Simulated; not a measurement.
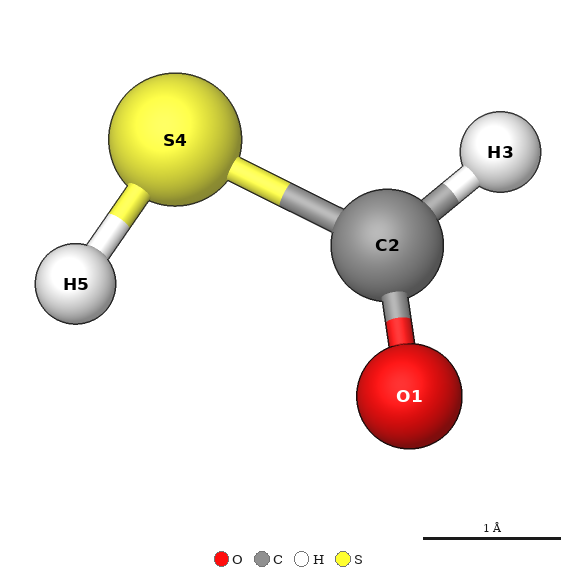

Atoms carry their numbers in the input. Computed geometry: PBE0-D4/def2-TZVP optimisation.

> Describe the coordination of atom 4.

S4 has 2 neighbours (C2 at 1.77, H5 at 1.34 Å); the arrangement is bent.

> How are the neighbours of atom 2 arranged?

C2 has 3 neighbours (O1 at 1.19, H3 at 1.11, S4 at 1.77 Å); the arrangement is trigonal planar.

Timing: the PBE0-D4/def2-TZVP relaxation behind this (5 atoms in its input) took 11 s on 2 threads of Arm Neoverse V1. The host was shared with other jobs. The program was a development build.
